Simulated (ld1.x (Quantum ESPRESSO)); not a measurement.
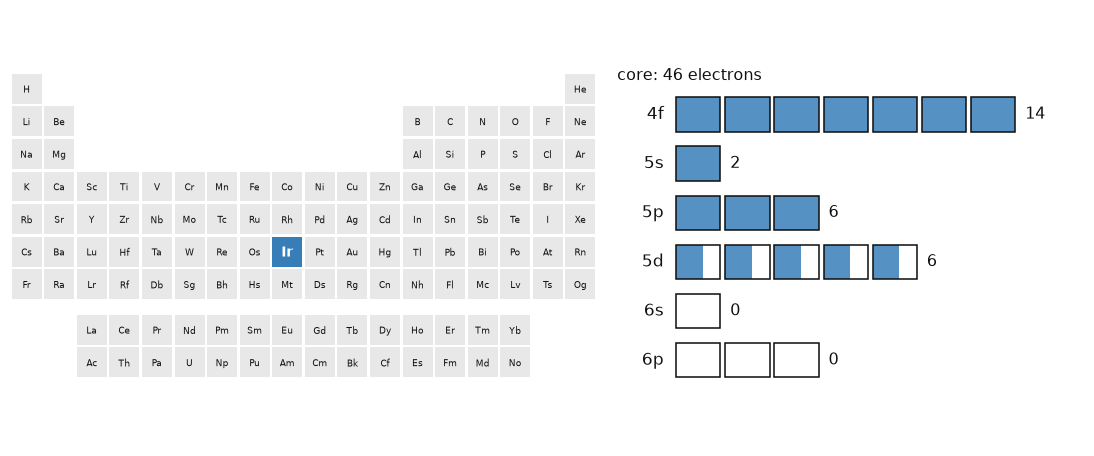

*Left, the place of iridium in the periodic table; right, the valence shells of the reference configuration: a box for each of the 2l + 1 orbitals, shaded by the share of the shell that is filled, with the electron count at the right.*

Pseudopotential generation, with input and output: Ir

- system: iridium (Ir, Z = 77), core [Kr] 4d10, reference valence 4f14 5s2 5p6 5d6 6s0 6p0 (an ion of charge +3), valence charge 31.
- method: RRKJ potential, PBE, scalar-relativistic, made with ld1.x (Quantum ESPRESSO) 7.5

### The input
```
 &input
   title='Ir', zed=77., rel=1, dft='PBE', iswitch=3,
   config='[Xe] 4f14 5d6 6s0 6p0',
   nld=4, rlderiv=1.85, eminld=-12.0, emaxld=5.0, deld=0.04
 /
 &inputp
   pseudotype=2, tm=.false., rho0=0.01, lloc=-1, rcloc=1.55,
   nlcc=.false.,
   file_pseudopw='Ir.UPF', file_wfcaegen='ae.wfc', file_wfcncgen='nc.wfc', file_beta='beta', file_chi='chi'
 /
4
5S  1  0   2.00   0.00  1.70  1.70  0.0
5P  2  1   6.00   0.00  1.25  1.25  0.0
5D  3  2   6.00   0.00  1.40  1.40  0.0
4F  4  3  14.00   0.00  0.85  0.85  0.0
 &test
   configts(1)='4f14 5s2 5p6 5d6 6s0 6p0'
 /
```

Launched with:
```bash
ld1.x < Ir.in > Ir.out
```

### Log
```
     Program LD1 v.7.5
     --------------------------- All-electron run ----------------------------

     Ir
     scalar relativistic calculation

     atomic number is 77.00
     dft =PBE   lsd =0 sic =0 latt =0  beta=0.20 tr2=1.0E-14
     Exchange-correlation= PBE
                           (   1   4   3   4   0   0   0)
     mesh =1277 r(mesh) = 100.10249 a.u. xmin = -7.00 dx = 0.01250
     1 Ry =  13.60569312 eV, c = 137.03599908

     n l     nl                  e(Ry)          e(Ha)          e(eV)
     1 0     1S 1( 2.00)     -5598.4470     -2799.2235    -76170.7525
     2 0     2S 1( 2.00)      -981.2759      -490.6380    -13350.9390
     2 1     2P 1( 6.00)      -852.6679      -426.3339    -11601.1376
     3 0     3S 1( 2.00)      -231.3061      -115.6531     -3147.0803
     3 1     3P 1( 6.00)      -193.7077       -96.8538     -2635.5275
     4 0     4S 1( 2.00)       -51.1853       -25.5927      -696.4115
     4 1     4P 1( 6.00)       -38.8566       -19.4283      -528.6711
     3 2     3D 1(10.00)      -152.3613       -76.1807     -2072.9816
     5 0     5S 1( 2.00)        -9.5228        -4.7614      -129.5636
     5 1     5P 1( 6.00)        -6.3245        -3.1622       -86.0490
     4 2     4D 1(10.00)       -23.7250       -11.8625      -322.7949
     4 3     4F 1(14.00)        -6.9068        -3.4534       -93.9725
     5 2     5D 1( 6.00)        -2.7110        -1.3555       -36.8847
     6 0     6S 1( 0.00)        -2.3092        -1.1546       -31.4181
     6 1     6P 1( 0.00)        -1.6630        -0.8315       -22.6259

     final scf error:  5.9E-15 reached in  31 iterations

     Etot =  -35650.853964 Ry,  -17825.426982 Ha, -485054.578606 eV

     Ekin =   39646.565189 Ry,   19823.282594 Ha,  539418.999337 eV
     Encl =  -88304.407384 Ry,  -44152.203692 Ha,-1201442.668268 eV
     Eh   =   13697.224802 Ry,    6848.612401 Ha,  186360.237292 eV
     Exc  =    -690.236571 Ry,    -345.118285 Ha,   -9391.146967 eV

     normalization and overlap integrals

     s(1S/1S) =  1.000000  <r> =   0.0174  <r2> =    0.0004  r(max) =   0.0108
     s(2S/2S) =  1.000000  <r> =   0.0736  <r2> =    0.0064  r(max) =   0.0620
     s(2P/2P) =  1.000000  <r> =   0.0662  <r2> =    0.0054  r(max) =   0.0514
     s(3S/3S) =  1.000000  <r> =   0.1904  <r2> =    0.0415  r(max) =   0.1749
     s(3P/3P) =  1.000000  <r> =   0.1913  <r2> =    0.0424  r(max) =   0.1749
     s(4S/4S) =  1.000000  <r> =   0.4233  <r2> =    0.2022  r(max) =   0.3990
     s(4P/4P) =  1.000000  <r> =   0.4505  <r2> =    0.2307  r(max) =   0.4195
     s(3D/3D) =  1.000000  <r> =   0.1733  <r2> =    0.0352  r(max) =   0.1414
     s(5S/5S) =  1.000000  <r> =   0.9755  <r2> =    1.0672  r(max) =   0.8880
     s(5P/5P) =  1.000000  <r> =   1.1249  <r2> =    1.4287  r(max) =   1.0062
     s(4D/4D) =  1.000000  <r> =   0.4784  <r2> =    0.2647  r(max) =   0.4247
     s(4F/4F) =  1.000000  <r> =   0.5347  <r2> =    0.3501  r(max) =   0.3940
     s(5D/5D) =  1.000000  <r> =   1.5447  <r2> =    2.7605  r(max) =   1.2760
     s(6S/6S) =  1.000000  <r> =   2.3961  <r2> =    6.4065  r(max) =   2.1569
     s(6P/6P) =  1.000000  <r> =   2.9160  <r2> =    9.4873  r(max) =   2.6345

     ------------------------ End of All-electron run ------------------------

     --------------------- Generating NC pseudopotential ---------------------

      Generating local potential from pseudized AE potential:
      Matching radius rcloc =   1.5500

      Local pseudo, rcloc= 1.539 Estimated cut-off energy=    10.01 Ry

      Wfc   5S  rcut= 1.701  Estimated cut-off energy=       19.68 Ry
      Using 4 Bessel functions for this wfc, rho(0) = 0.010
      This function has    0 nodes for 0 < r <    1.701

      Wfc   5P  rcut= 1.260  Estimated cut-off energy=      112.49 Ry
     l=   1 Node at 0.11575199
      This function has    1 nodes for 0 < r <    1.260

 %%%%%%%%%%%%%%%%%%%%%%%%%%%%%%%%%%%%%%%%%%%%%%%%%%%%%%%%%%%%%%%%%%%%%%%%%%%%%%
     Error in routine compute_phi (1):
     phi has nodes before r_c
 %%%%%%%%%%%%%%%%%%%%%%%%%%%%%%%%%%%%%%%%%%%%%%%%%%%%%%%%%%%%%%%%%%%%%%%%%%%%%%

     stopping ...
```

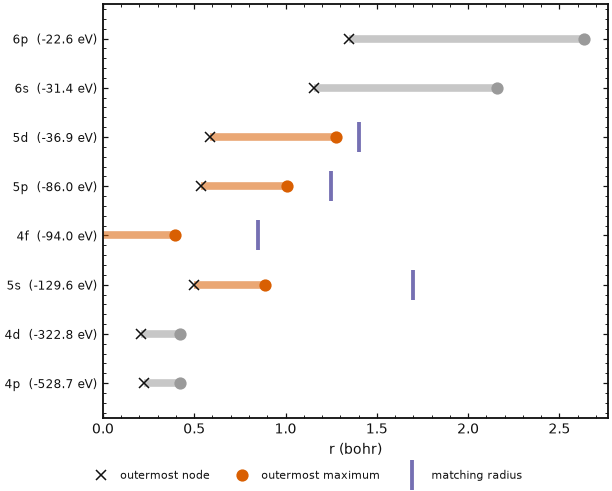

*Outer shells of the all-electron reference atom: each bar runs from the outermost node (or the nucleus) to the outermost maximum of u(r); the tick is the radius chosen for the pseudo-wave. Shells without a tick have no pseudo-wave of their own. Levels, nodes and maxima are from ld1.x, scalar-relativistic.*

- Radii against the shells: 5s: 1.70 bohr, outside the maximum; 4f: 0.85 bohr, outside the maximum; 5p: 1.25 bohr, outside the maximum; 5d: 1.40 bohr, outside the maximum.

### Outcome

| quantity | value |
| --- | --- |
| outcome | ended with an error |
| hardware | 1 CPU thread, shared host |

### What went wrong

The generator stopped with the message “compute_phi: phi has nodes before r_c”. In words: the RRKJ expansion in Bessel functions gave a pseudo-wave with a node inside its radius.

Time and hardware: the run behind this lasted 0.13 s of wall time on one thread (processor not recorded).
